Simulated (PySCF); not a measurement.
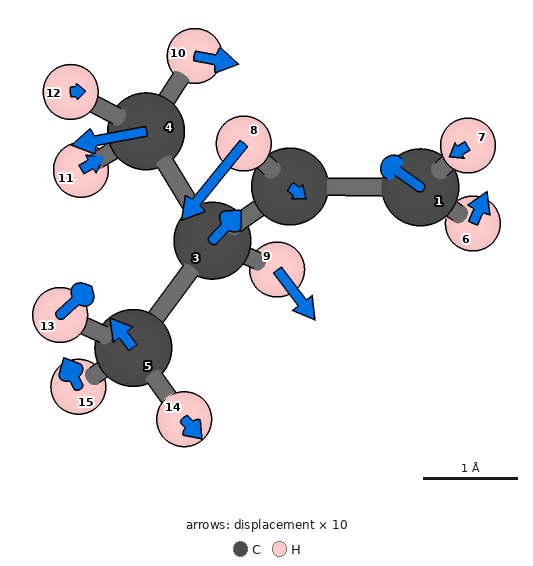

This is a relaxation of C5H10. The starting structure is drawn; blue arrows show the displacements, 10 times their true length. The two geometries are superimposed by the best rigid fit.

The picture is a ball-and-stick view, seen at a tilt.

The start comes from MMFF94s. Its atoms were then displaced at random by about 0.03 Å.

Level of theory: PySCF, PBE0-D3(BJ)/def2-SVP geometry optimisation, gas phase. 

Question: Describe the change and its energy.

Answer: The atom that moves furthest after the best rigid fit is an H atom (0.11 Å). By element the largest moves are H 0.11 Å, C 0.10 Å. Near-neighbour distances that change, for instance: C–H 1.188 → 1.101 Å, C–H 1.028 → 1.100 Å, C–C 1.397 → 1.333 Å, C–C 1.556 → 1.501 Å. Among the angles between lasting bonds that change: C–C–H 121.2° → 111.3°, H–C–H 99.4° → 107.6°, C–C–H 114.3° → 121.4°. Over 7 geometry steps the energy falls by 22.1 kcal/mol.

Run time: the PBE0-D3(BJ)/def2-SVP geometry optimisation behind this (15 atoms in its input) took 38 s of wall time on one thread of Arm Neoverse V2, with a peak memory of 0.5 GiB. The host was shared with other jobs.
